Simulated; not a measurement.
# CH7AlO: what the fields show

```xyz
10

Al   -0.7690    0.3019   -0.4416
O     1.0817    1.0676   -0.8213
H    -0.9233   -0.3665   -1.8957
H    -1.6255    1.6150   -0.1440
H     1.7512    0.7096   -0.2281
C    -0.2780   -0.8610    1.0728
H     1.3464    0.8543   -1.7229
H     0.4562   -1.6300    0.8077
H     0.1183   -0.2964    1.9247
H    -1.1580   -1.3946    1.4484
```

The product side of a reaction path; geometry: PBE0-D4/def2-TZVP.

Level of theory: RKS PBE0-D4/def2-TZVPP.

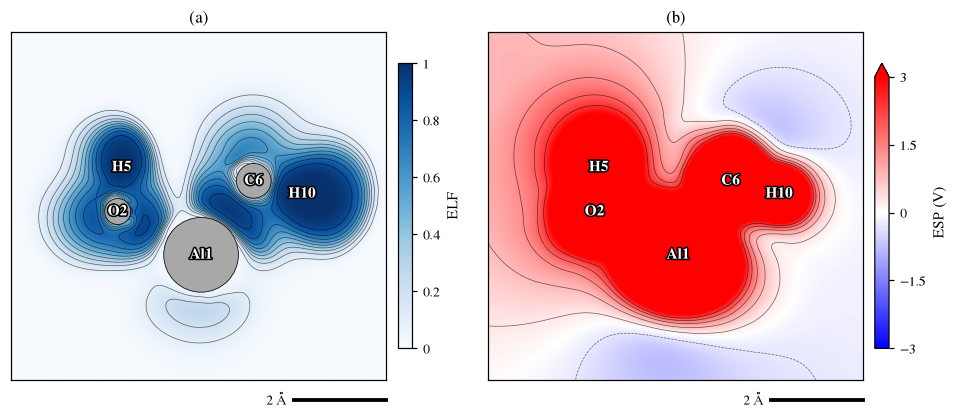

Figure 1. (a) ELF; (b) molecular electrostatic potential on the plane of atoms Al1, O2 and H5. Grey discs cover the atomic cores in the ELF map.

Describe what can be read from this map.

The section cuts through Al, O, H and C sites. C–Al (1.97 Å): the ELF peaks at about 0.95 between the atoms: a shared but strongly polarised pair. Al–O (2.04 Å): the ELF peaks at about 0.90 in the valence shell of O, 0.6 Å from its nucleus, and is about 0.50 at the midpoint. O–H (0.96 Å): the ELF climbs to about 1 towards the hydrogen, as it does in any bond to H; a covalent bond by its length. C–H (1.10 Å): the ELF climbs to about 1 towards the hydrogen: a covalent bond by its length. In this plane, outside the dense part of the molecule, the potential is most negative (−0.8 V) near H4, which lies off the plane.

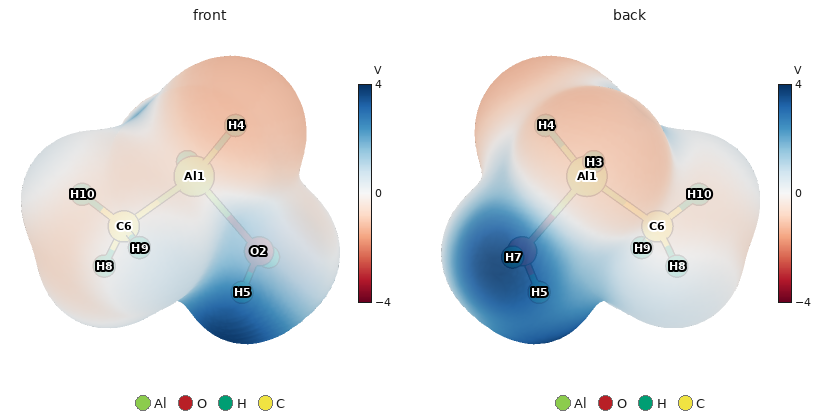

Figure 2. The electrostatic potential painted on the density surface at 0.002 e/bohr³, seen from the front and from behind; red is negative and blue positive.

Which sites attract a positive test charge, and which a negative one?

A positive charge is drawn to the negative regions and a negative charge to the positive ones. The most negative region (about −1.2 V) lies over H4, the most positive (about +3.8 V) over H5 and H7.

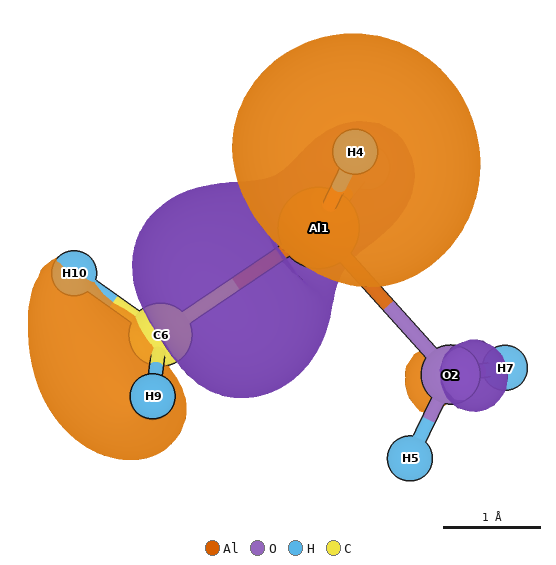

Figure 3. The HOMO at ±0.1 Å⁻³ᐟ² (orange and purple are the two phases), seen across its widest extent.

Where does this orbital lie, and at what energy?

Its weight (Hirshfeld) is mainly on H4 (about 35 %), Al1 (about 30 %) and C6 (about 25 %). Its energy is −7.33 eV.

The PBE0-D4/def2-TZVPP run behind this (10 atoms in its input) took 2.4 s (wall time) on 2 threads of Arm Neoverse V1. Launch command: `dft run in.yaml --threads 2 --pin off --events-out ev --progress --plain --max-ram 4352MiB`. The host was shared, so the time is rough. The program was a development build.
